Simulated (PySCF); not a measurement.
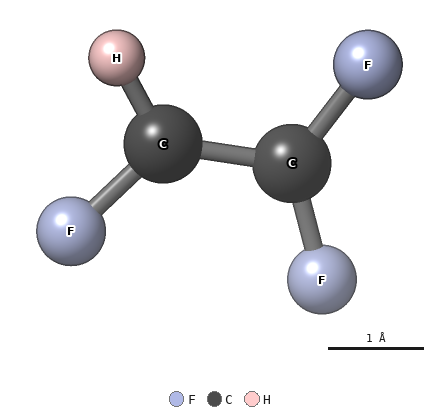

**Figure 1.** The input geometry (ball-and-stick view, seen at a tilt). Bond lengths as drawn: C–C 1.37 Å, C–F 1.30 to 1.35 Å and C–H 1.06 Å.

Geometry relaxation, with input and output: C2HF3

C2HF3 (Trifluoroethylene), SMILES FC=C(F)F, computed with PBE0-D3(BJ)/def2-SVP geometry optimisation, gas phase (PySCF 2.14.0).

Log
```
step   0  E = -375.60685180  max force = 0.104726
step   1  E = -375.62493919  max force = 0.022868
step   2  E = -375.62724901  max force = 0.015018
step   3  E = -375.62923318  max force = 0.003047
step   4  E = -375.62939320  max force = 0.001806
step   5  E = -375.62941706  max force = 0.001567
step   6  E = -375.62941505  max force = 0.001212
step   7  E = -375.62943065  max force = 0.000139
optimisation converged
```

Trajectory as extended XYZ (Å, eV, eV/Å), 8 frames, from step=0 to step=7
```
6
Properties=species:S:1:pos:R:3:forces:R:3 step=0 energy=-10220.78304
F     1.5261    0.8919    0.1733   -1.2993   0.1540  -0.1229
C     0.6383   -0.1145    0.0481   -1.1182   0.6433  -0.1005
C    -0.7243    0.0084   -0.0840    5.3852  -0.8295   0.5205
F    -1.1400    1.2415   -0.0799   -2.3102  -0.2969  -0.2352
F    -1.4351   -1.1124   -0.1930   -0.6744   1.9272  -0.0114
H     1.1982   -1.0110    0.0663    0.0168  -1.5981  -0.0506
6
Properties=species:S:1:pos:R:3:forces:R:3 step=1 energy=-10221.27522
F     1.1846    0.6524   -1.0821    0.2866   0.4084  -0.4313
C     0.5941   -0.2206   -0.2905    0.5157  -0.2312  -0.0805
C    -0.4925    0.1404    0.3777   -0.2906  -0.4051  -1.1759
F    -1.1304    1.2545    0.1052    0.0005  -0.0507   0.7624
F    -1.1504   -0.7115    1.1120   -0.3867   0.1910   0.5064
H     1.0577   -1.2112   -0.2917   -0.1256   0.0875   0.4188
6
Properties=species:S:1:pos:R:3:forces:R:3 step=2 energy=-10221.33807
F     1.2378    0.6283   -1.1145   -0.0520   0.1948  -0.0775
C     0.6024   -0.2124   -0.3084    0.1790   0.2211  -0.1124
C    -0.4989    0.1494    0.3500   -0.3495  -0.4485  -0.7723
F    -1.1838    1.2507    0.1654    0.4312   0.0323   0.2634
F    -1.1411   -0.7035    1.1049   -0.0944  -0.0315   0.3463
H     1.0467   -1.2086   -0.2667   -0.1142   0.0317   0.3525
6
Properties=species:S:1:pos:R:3:forces:R:3 step=3 energy=-10221.39206
F     1.1995    0.6597   -1.1176   -0.0180  -0.1161  -0.0287
C     0.5936   -0.2239   -0.3295    0.1028   0.0740   0.0201
C    -0.5248    0.1071    0.3076   -0.0245  -0.1051  -0.0252
F    -1.1156    1.2640    0.1746   -0.1150  -0.0097   0.1567
F    -1.1579   -0.7033    1.1238    0.0399   0.1539  -0.1435
H     1.0683   -1.1996   -0.2282    0.0148   0.0031   0.0207
6
Properties=species:S:1:pos:R:3:forces:R:3 step=4 energy=-10221.39642
F     1.2040    0.6366   -1.1477   -0.0142   0.0092   0.0692
C     0.5994   -0.2132   -0.3249    0.0929  -0.0552  -0.0765
C    -0.5231    0.1139    0.3058   -0.0634  -0.0056  -0.0290
F    -1.1243    1.2681    0.2028   -0.0554   0.0367   0.0115
F    -1.1611   -0.7119    1.0985    0.0410   0.0344   0.0269
H     1.0683   -1.1895   -0.2037   -0.0009  -0.0196  -0.0020
6
Properties=species:S:1:pos:R:3:forces:R:3 step=5 energy=-10221.39707
F     1.2058    0.6412   -1.1368    0.0564   0.0012  -0.0372
C     0.5989   -0.2187   -0.3281   -0.0135   0.0806  -0.0125
C    -0.5240    0.1154    0.3004   -0.0403  -0.0562   0.0359
F    -1.1306    1.2678    0.2006    0.0319   0.0052  -0.0289
F    -1.1538   -0.7056    1.1031   -0.0269  -0.0353   0.0430
H     1.0667   -1.1962   -0.2086   -0.0077   0.0046  -0.0002
6
Properties=species:S:1:pos:R:3:forces:R:3 step=6 energy=-10221.39701
F     1.2167    0.6402   -1.1353   -0.0458   0.0125  -0.0039
C     0.5966   -0.2148   -0.3311    0.0134  -0.0373   0.0449
C    -0.5274    0.1130    0.3008    0.0623   0.0318  -0.0404
F    -1.1326    1.2662    0.1983   -0.0167   0.0005   0.0114
F    -1.1516   -0.7068    1.1099   -0.0089  -0.0059  -0.0197
H     1.0614   -1.1938   -0.2119   -0.0044  -0.0015   0.0077
6
Properties=species:S:1:pos:R:3:forces:R:3 step=7 energy=-10221.39744
F     1.2108    0.6410   -1.1372   -0.0071  -0.0031   0.0001
C     0.5982   -0.2159   -0.3290    0.0056   0.0034   0.0061
C    -0.5256    0.1134    0.3011    0.0049  -0.0003  -0.0016
F    -1.1302    1.2669    0.1990   -0.0058   0.0003   0.0002
F    -1.1538   -0.7070    1.1067    0.0007  -0.0012  -0.0063
H     1.0637   -1.1945   -0.2100    0.0018   0.0009   0.0014
```

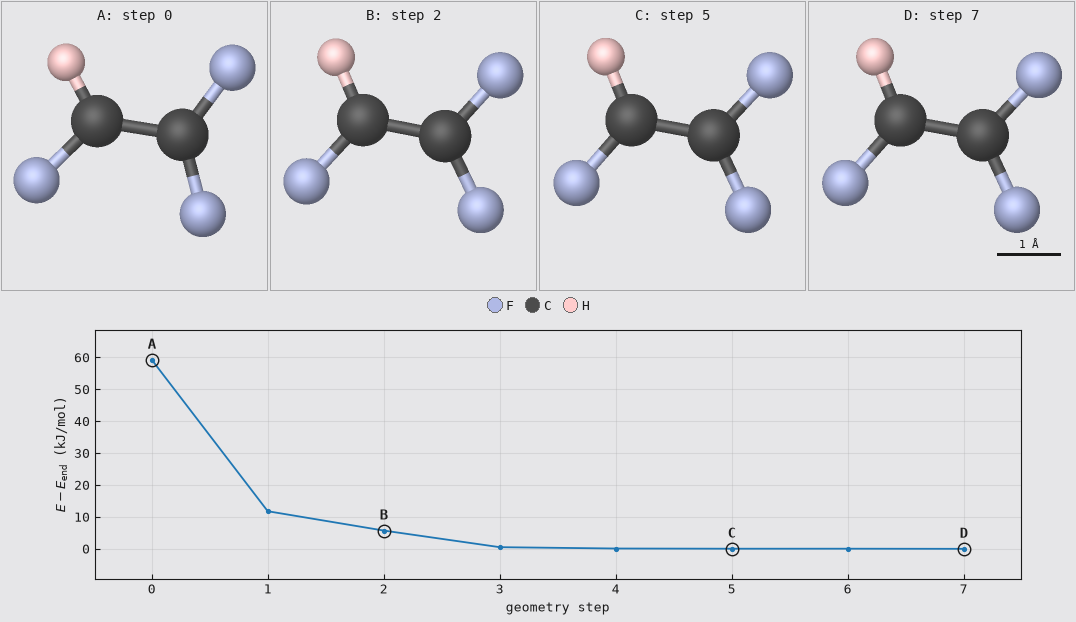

**Figure 2.** Frames of the relaxation (ball-and-stick view, seen at a tilt) above the curves, on which the letters mark them (steps are counted from 0).

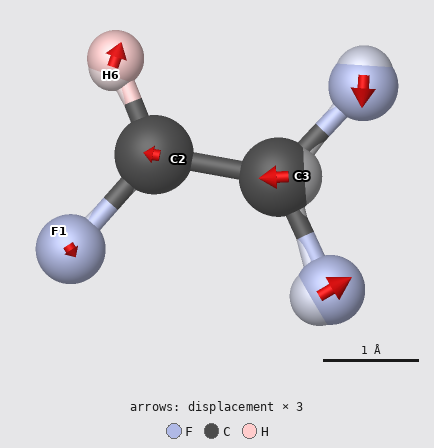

**Figure 3.** Start (faint) and end (solid) with the displacements as red arrows, magnified 3 times (ball-and-stick view, seen at a tilt). The two geometries are laid on each other by the best rigid fit. The largest move after the best rigid fit is that of F4, 0.13 Å. Largest moves by element: F 0.13 Å, C 0.11 Å, H 0.09 Å. Among the contacts that change: C2–C3 1.374 → 1.330 Å, C2–H6 1.057 → 1.090 Å, C3–F5 1.332 → 1.310 Å, F1–C2 1.348 → 1.328 Å. Among the angles that change: F4–C3–F5 128.8° → 112.3°, C2–C3–F4 113.6° → 124.9°, F1–C2–H6 106.4° → 116.7°. After 7 geometry steps the energy has fallen by 59.3 kJ/mol. Largest force component: 5.4 eV/Å at the start, 0.0071 eV/Å at the end. (Atoms are counted from 1 in the order of the input.)

This output came from the following input.

Input file
```
{"job": {"xc": "PBE0", "basis": "def2-SVP", "d3": "d3bj", "grid": 1, "shake": 0.03, "kind": "geom"}, "charge": 0, "multiplicity": 1}
F      1.526070     0.891890     0.173270
C      0.638290    -0.114460     0.048090
C     -0.724270     0.008420    -0.084030
F     -1.140020     1.241550    -0.079900
F     -1.435120    -1.112430    -0.193030
H      1.198180    -1.010980     0.066330
```

The first line tells a small driver script what to run in PySCF; the rest is the geometry in Å.

Launch command:
```bash
OMP_NUM_THREADS=1 python <driver script> task.json out
```

Key numbers

```tsv
quantity	value
outcome	converged
total energy	−375.629431 hartree
dipole moment	1.18 D
point group	Cs
hardware	1 CPU thread, shared host
wall time	12 s
peak memory	0.31 GiB
```

Hardware: one thread of Arm Neoverse V1. The machine was shared with other jobs.
